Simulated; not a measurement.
# Calculations on AlHF₂

### Relaxation

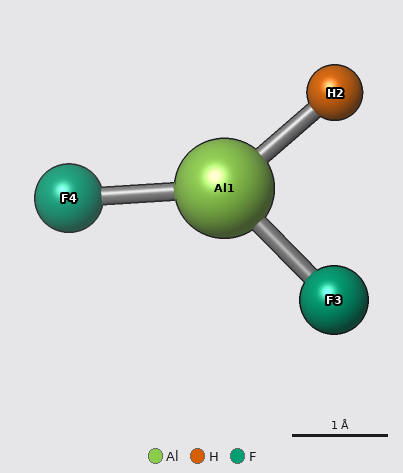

AlHF2, before the relaxation. The picture is a ball-and-stick view, seen at a tilt.

The run was meant to prepare an end point of a later path (reaction) calculation, from a guessed geometry; whether the relaxed structure still is that end point isn't judged here.

Method: RKS PBE0/def2-SVP.

The input:
```yaml
crystal:
  periodic: [false, false, false]
  atoms:
    - { symbol: Al, position_ang: [0.193283, -1.0e-06, 0.184287] }
    - { symbol: H, position_ang: [0.654783, 0.0, 1.653712] }
    - { symbol: F, position_ang: [1.804895, 0.0, -0.205446] }
    - { symbol: F, position_ang: [-1.153361, 0.0, -0.766653] }
basis:
  gaussian: { orbitals: def2-SVP }
hamiltonian:
  xc: pbe0
relax:
  f_tol: 0.03
  max_steps: 50
output:
  orbitals: {}
```

Command:
```bash
dft run input.yaml --threads 1 --pin off --max-ram 2048MiB --backend cpu --events-out ev --progress --plain --runs-dir out
```

### Where does the relaxation end?

The atom that moves furthest after the best rigid fit is H2 (0.37 Å). Largest moves by element: H 0.37 Å, F 0.35 Å, Al 0.19 Å. Among the contacts that change: Al1–H2 1.540 → 1.562 Å, Al1–F4 1.649 → 1.655 Å. Among the angles between lasting bonds that change: H2–Al1–F3 86.2° → 121.3°, H2–Al1–F4 142.7° → 121.3°, F3–Al1–F4 131.2° → 117.4°. After 5 geometry steps the energy has fallen by 64.1 kJ/mol. The largest force component goes from 1.5 to 0.00046 eV/Å. The run took 5.8 s on 1 thread of Arm Neoverse V2 (shared host), peak memory 0.1 GiB.

The structure at the end:

```xyz
4

Al    0.3735    0.0000    0.2556
H     0.3179    0.0000    1.8170
F     1.8172    0.0000   -0.5530
F    -1.0090    0.0000   -0.6536
```

The end point in the same view:

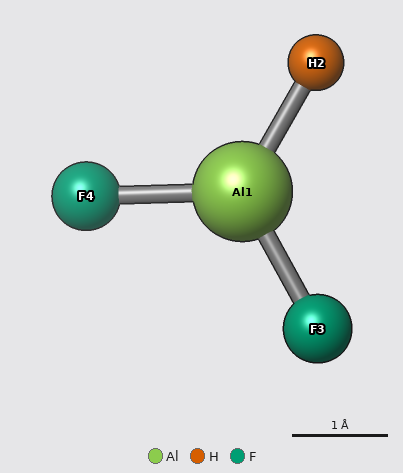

### Relaxation

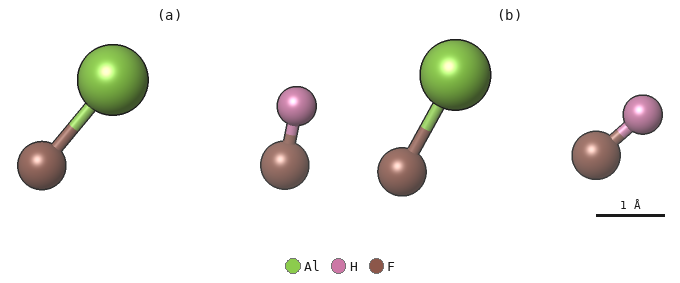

The structure of AlHF2 before (left) and after (right) a relaxation, at one scale.

The picture is a ball-and-stick view, seen at a tilt.

The run was meant to prepare an end point of a later path (reaction) calculation, from a guessed geometry; whether the relaxed structure still is that end point isn't judged here.

Theory: RKS PBE0/def2-SVP. Settings: no spin polarisation; force threshold 0.03 eV/Å; at most 50 steps.

Q: Describe what moved and what it gained.

A: An F atom moves most after the best rigid fit: 0.45 Å. Largest moves by element: F 0.45 Å, H 0.16 Å, Al 0.09 Å. Near-neighbour distances that change, for instance: Al–F 2.886 → 2.442 Å. The energy falls by 1.38 kcal/mol in 6 accepted moves (7 points after the start). The largest force component goes from 0.14 to 0.022 eV/Å. The line search rejected the trial step at point 1 of the run, counted from 0.

Limits of the set-up: the start holds two separate molecules, 2.8 Å apart at their closest, whose relative position is a soft coordinate and is computed without a dispersion correction.

### Path

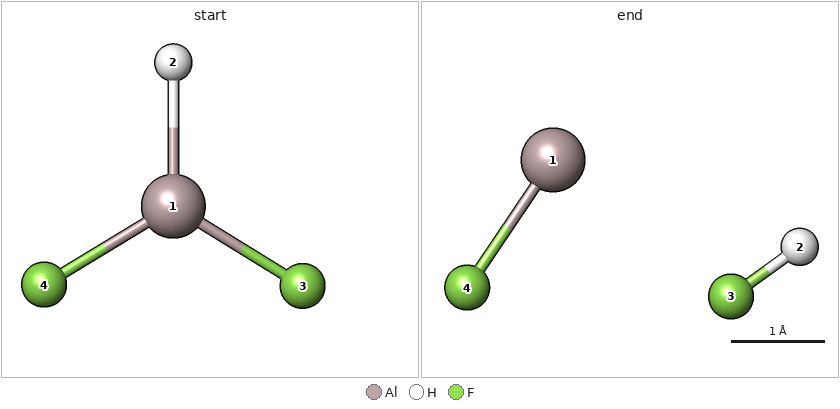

The two relaxed end points of a path for AlHF2. Style: ball-and-stick. Shown face on.

All numbers below come from RKS PBE0/def2-SVP.

Set-up: 9 movable images; climbing image; force threshold 0.05 eV/Å; iteration limit 60.

Start:
```xyz
4

Al    0.3735    0.0000    0.2556
H     0.3184    0.0000    1.8170
F     1.8170    0.0000   -0.5535
F    -1.0093    0.0000   -0.6532
```

End:
```xyz
4

Al   -0.9403   -0.0003    0.3903
H     1.7565    0.0001    1.3260
F     1.5017    0.0001    0.4346
F    -0.8182    0.0001   -1.2849
```

Question: What barrier does the band find between them, and by what path?

Answer: The highest point, image 6, lies 3.10 eV above the start and 0.84 eV above the end; the end is at +2.27 eV relative to the start. Breaking: Al1–F3 (1.65 → 1.85 at the top → 2.44 Å), Al1–H2 (1.56 → 1.71 at the top → 2.85 Å). Forming: H2–F3 (2.80 → 1.25 at the top → 0.93 Å). The band is converged. At the top, the vibrational analysis gives one imaginary mode (1301i cm⁻¹), as a transition state must have.

Energies of the converged images:

| image | path (Å) | E (eV) |
| --- | --- | --- |
| 0 | 0.00 | 0.000 |
| 1 | 0.25 | 0.112 |
| 2 | 0.50 | 0.455 |
| 3 | 0.74 | 1.038 |
| 4 | 0.99 | 1.835 |
| 5 | 1.24 | 2.683 |
| 6 | 1.49 | 3.105 |
| 7 | 1.75 | 2.716 |
| 8 | 2.01 | 2.395 |
| 9 | 2.28 | 2.291 |
| 10 | 2.54 | 2.269 |

The geometry at the top of the path:

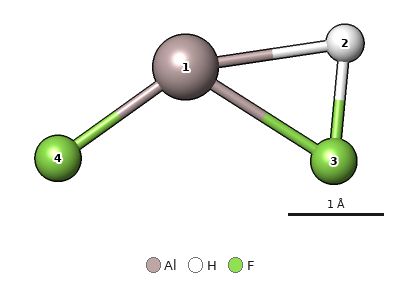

Cost: 60 s on 1 thread of Arm Neoverse V2 (shared host), peak memory 0.097 GiB.
